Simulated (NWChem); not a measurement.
**Run report: FeN₂H₄, energy and gradient calculation**

FeN₂H₄ (Fe(NH2)2), multiplicity 5, SMILES [NH2][Fe][NH2], computed with HF/def2-SVP, UHF (NWChem 7.3.0).

The run did not end well. The geometry comes from this level: GFN2-xTB.

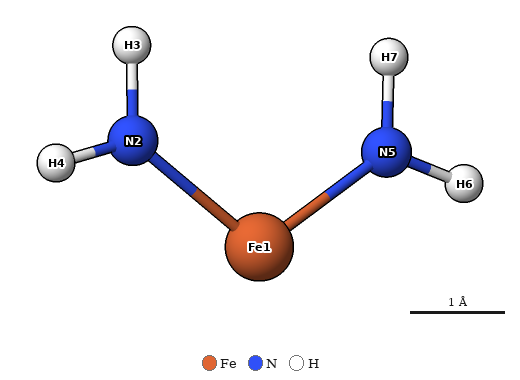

Figure 1. The input geometry (ball-and-stick view, seen at a tilt; atoms are numbered from 1 in the order of the input). Sticks mark near contacts. Bond lengths as drawn: Fe–N 1.93 Å and H–N 1.01 to 1.02 Å.

Input file:
```
start work
title "FeH4N2"
memory 2200 mb
charge 0
geometry units angstrom noautosym nocenter noautoz
  Fe     0.276740    -1.093610    -0.060470
  N      0.049410    -0.135840     1.594330
  H     -0.208060     0.845870     1.663910
  H      0.153060    -0.452380     2.552510
  N     -0.024480     0.029630    -1.596210
  H      0.037460    -0.206060    -2.581110
  H     -0.284130     1.012380    -1.572950
end
basis spherical bse
  Fe library def2-SVP
  N library def2-SVP
  H library def2-SVP
end
scf
  nopen 4
  uhf
  thresh 1e-08
  maxiter 80
  print medium
end
task scf gradient
```

Machine: 1 thread of Intel Xeon (Sapphire Rapids), 16 GiB of memory available, shared host.

Run as:
```bash
nwchem work.nw > work.out
```

Output:
```
Northwest Computational Chemistry Package (NWChem) 7.3.0
             --------------------------------------------------------

           Job information
           ---------------

    nwchem branch   = 7.3.0
    use scalapack   = T
    input           = work.nw
    prefix          = work.
    data base       = ./work.db
    status          = startup
    nproc           =        1

           Memory information
           ------------------

    heap     =     72089594 doubles =      550.0 Mbytes
    stack    =     72089599 doubles =      550.0 Mbytes
    global   =    144179200 doubles =     1100.0 Mbytes (distinct from heap & stack)
    total    =    288358393 doubles =     2200.0 Mbytes
    verify   = yes
    hardfail = no

           Directory information
           ---------------------

  0 permanent = .
  0 scratch   = .

                                NWChem Input Module
                                -------------------

                                      FeH4N2
                                      ------

 Scaling coordinates for geometry "geometry" by  1.889725989
 (inverse scale =  0.529177249)

                             Geometry "geometry" -> ""
                             -------------------------

 Output coordinates in angstroms (scale by  1.889725989 to convert to a.u.)

  No.       Tag          Charge          X              Y              Z
 ---- ---------------- ---------- -------------- -------------- --------------
    1 Fe                  26.0000     0.27674000    -1.09361000    -0.06047000
    2 N                    7.0000     0.04941000    -0.13584000     1.59433000
    3 H                    1.0000    -0.20806000     0.84587000     1.66391000
    4 H                    1.0000     0.15306000    -0.45238000     2.55251000
    5 N                    7.0000    -0.02448000     0.02963000    -1.59621000
    6 H                    1.0000     0.03746000    -0.20606000    -2.58111000
    7 H                    1.0000    -0.28413000     1.01238000    -1.57295000

      Atomic Mass
      -----------

      Fe                55.934900
      N                 14.003070
      H                  1.007825

 Effective nuclear repulsion energy (a.u.)     148.4813841447

            Nuclear Dipole moment (a.u.)
            ----------------------------
        X                 Y               Z
 ---------------- ---------------- ----------------
    13.3567344654   -52.8698466400    -2.8780904751

            XYZ format geometry
            -------------------
     7
 geometry
 Fe                    0.27674000    -1.09361000    -0.06047000
 N                     0.04941000    -0.13584000     1.59433000
 H                    -0.20806000     0.84587000     1.66391000
 H                     0.15306000    -0.45238000     2.55251000
 N                    -0.02448000     0.02963000    -1.59621000
 H                     0.03746000    -0.20606000    -2.58111000
 H                    -0.28413000     1.01238000    -1.57295000

 ==============================================================================
                                internuclear distances
 ------------------------------------------------------------------------------
       center one      |      center two      | atomic units |  angstroms
 ------------------------------------------------------------------------------
    2 N                |   1 Fe               |     3.63858  |     1.92545
    3 H                |   2 N                |     1.92241  |     1.01729
    4 H                |   2 N                |     1.91698  |     1.01442
    5 N                |   1 Fe               |     3.64031  |     1.92637
    6 H                |   5 N                |     1.91732  |     1.01460
    7 H                |   5 N                |     1.92136  |     1.01674
 ------------------------------------------------------------------------------
                         number of included internuclear distances:          6
 ==============================================================================

 ==============================================================================
                                 internuclear angles
 ------------------------------------------------------------------------------
        center 1       |       center 2       |       center 3       |  degrees
 ------------------------------------------------------------------------------
    2 N                |   1 Fe               |   5 N                |   112.13
    1 Fe               |   2 N                |   3 H                |   124.66
    1 Fe               |   2 N                |   4 H                |   130.13
    3 H                |   2 N                |   4 H                |   105.21
    1 Fe               |   5 N                |   6 H                |   128.97
    1 Fe               |   5 N                |   7 H                |   125.82
    6 H                |   5 N                |   7 H                |   105.21
 ------------------------------------------------------------------------------
                            number of included internuclear angles:          7
 ==============================================================================

                      Basis "ao basis" -> "" (spherical)
                      -----
  [basis functions not shown]

 Summary of "ao basis" -> "" (spherical)
 ------------------------------------------------------------------------------
       Tag                 Description            Shells   Functions and Types
 ---------------- ------------------------------  ------  ---------------------
 Fe                         def2-SVP                11       31   5s3p2d1f
 N                          def2-SVP                 6       14   3s2p1d
 H                          def2-SVP                 3        5   2s1p

                                 NWChem SCF Module
                                 -----------------

                                      FeH4N2

  ao basis        = "ao basis"
  functions       =    79
  atoms           =     7
  alpha electrons =    24
  beta  electrons =    20
  charge          =   0.00
  wavefunction    = UHF
  input vectors   = atomic
  output vectors  = ./work.movecs
  use symmetry    = F
  symmetry adapt  = F

 Summary of "ao basis" -> "ao basis" (spherical)
 ------------------------------------------------------------------------------
       Tag                 Description            Shells   Functions and Types
 ---------------- ------------------------------  ------  ---------------------
 Fe                         def2-SVP                11       31   5s3p2d1f
 N                          def2-SVP                 6       14   3s2p1d
 H                          def2-SVP                 3        5   2s1p

 Forming initial guess at       0.0s

      Superposition of Atomic Density Guess
      -------------------------------------

 Sum of atomic energies:       -1372.60879388

      Non-variational initial energy
      ------------------------------

 Total energy =   -1372.480969
 1-e energy   =   -2188.498238
 2-e energy   =     667.535885
 HOMO         =      -0.251853
 LUMO         =      -0.229969

 Starting SCF solution at       0.4s

 ----------------------------------------------
         Quadratically convergent UHF

 Convergence threshold     :          1.000E-08
 Maximum no. of iterations :           80
 Integral*density screening:          1.000E-10
 ----------------------------------------------

              iter       energy          gnorm     gmax       time
             ----- ------------------- --------- --------- --------
                 1    -1373.1507000471  8.93D-01  2.35D-01      1.0
                 2    -1373.3291739878  4.64D-01  1.26D-01      1.7
                 3    -1373.3758474895  1.66D-01  7.35D-02      2.3
                 4    -1373.3874343099  2.85D-02  9.76D-03      5.6
  ga_iter_lsolve: convergence stagnant ... aborting solve

 Disabled NR: increased maxiter to  90

                 5    -1373.3877677520  3.26D-02  1.08D-02      8.6
                 6    -1373.3882394370  2.96D-02  1.35D-02      9.8
                 7    -1373.3903695670  8.40D-02  1.49D-02     11.7
                 8    -1373.3923313262  9.64D-02  3.10D-02     13.0
                 9    -1373.3933338423  2.97D-02  7.92D-03     14.3
                10    -1373.3934633737  1.34D-02  3.32D-03     15.5
                11    -1373.3934934402  6.10D-03  1.90D-03     16.2
                12    -1373.3935002582  3.49D-03  6.90D-04     17.5
                13    -1373.3935026282  2.17D-03  7.84D-04     18.7
                14    -1373.3935031737  8.93D-04  3.44D-04     20.0
                15    -1373.3935034984  1.38D-03  4.76D-04     21.3
                16    -1373.3935043487  1.90D-03  4.48D-04     22.5
                17    -1373.3935054320  2.09D-03  6.13D-04     23.8
                18    -1373.3935060799  8.61D-04  1.41D-04     25.1
                19    -1373.3935061761  3.67D-04  8.26D-05     26.3
                20    -1373.3935061977  1.99D-04  5.92D-05     27.6
                21    -1373.3935062084  2.08D-04  5.85D-05     28.9
                22    -1373.3935062305  3.13D-04  6.28D-05     30.1
                23    -1373.3935062910  5.78D-04  1.49D-04     31.4
                24    -1373.3935064114  7.27D-04  1.32D-04     32.7
                25    -1373.3935065613  6.29D-04  1.83D-04     33.9
                26    -1373.3935066081  2.10D-04  3.85D-05     35.2
                27    -1373.3935066148  1.10D-04  2.63D-05     35.8
                28    -1373.3935066183  1.20D-04  2.62D-05     37.1
                29    -1373.3935066225  1.25D-04  2.31D-05     38.4
                30    -1373.3935066282  1.50D-04  2.95D-05     39.6
                31    -1373.3935066316  7.96D-05  1.36D-05     40.9
                32    -1373.3935066329  5.60D-05  1.11D-05     42.2
                33    -1373.3935066332  2.16D-05  3.49D-06     43.4
                34    -1373.3935066332  1.34D-05  2.81D-06     44.7
                35    -1373.3935066333  1.09D-05  2.20D-06     46.0
                36    -1373.3935066333  1.44D-05  3.04D-06     47.9
                37    -1373.3935066334  2.50D-05  5.63D-06     50.4
                38    -1373.3935066336  2.04D-05  4.29D-06     52.3
                39    -1373.3935066336  1.41D-05  3.47D-06     53.6
                40    -1373.3935066336  6.57D-06  1.41D-06     54.8
                41    -1373.3935066337  9.00D-06  1.77D-06     56.1
                42    -1373.3935066337  2.12D-05  5.20D-06     58.6
                43    -1373.3935066338  1.83D-05  3.58D-06     61.2
                44    -1373.3935066339  1.51D-05  3.64D-06     62.4
                45    -1373.3935066339  6.25D-06  1.29D-06     63.7
                46    -1373.3935066339  6.54D-06  1.23D-06     65.0
                47    -1373.3935066339  6.18D-06  1.05D-06     66.9
                48    -1373.3935066339  1.08D-05  2.05D-06     69.5
                49    -1373.3935066339  6.41D-06  1.08D-06     70.8
                50    -1373.3935066339  5.16D-06  9.63D-07     72.0
                51    -1373.3935066340  2.10D-06  4.86D-07     72.7
                52    -1373.3935066340  9.85D-07  1.83D-07     74.0
                53    -1373.3935066340  5.89D-07  1.15D-07     75.3
                54    -1373.3935066340  4.28D-07  9.04D-08     76.5
                55    -1373.3935066340  4.54D-07  7.52D-08     78.4
                56    -1373.3935066340  6.55D-07  1.27D-07     80.3
                57    -1373.3935066340  3.68D-07  7.50D-08     81.6
                58    -1373.3935066340  2.25D-07  5.46D-08     82.9
                59    -1373.3935066340  1.59D-07  3.54D-08     84.1
                60    -1373.3935066340  1.99D-07  4.26D-08     86.0
                61    -1373.3935066339  2.26D-07  3.83D-08     87.9
                62    -1373.3935066340  5.19D-07  1.19D-07     90.4
                63    -1373.3935066340  3.13D-07  6.31D-08     92.3
                64    -1373.3935066340  2.69D-07  6.44D-08     93.6
                65    -1373.3935066340  1.51D-07  3.85D-08     94.9
                66    -1373.3935066340  1.92D-07  4.14D-08     96.1
                67    -1373.3935066340  2.90D-07  8.18D-08     98.7
                68    -1373.3935066340  2.30D-07  3.96D-08    100.6
                69    -1373.3935066340  3.01D-07  9.24D-08    101.8
```

What the run reported:

| quantity | value |
| --- | --- |
| outcome | stopped at the time limit |
| basis functions | 79 |
| wall time | 1.7 min |
| peak memory | 0.097 GiB |

The run was cut off by its time limit, so the output is incomplete.
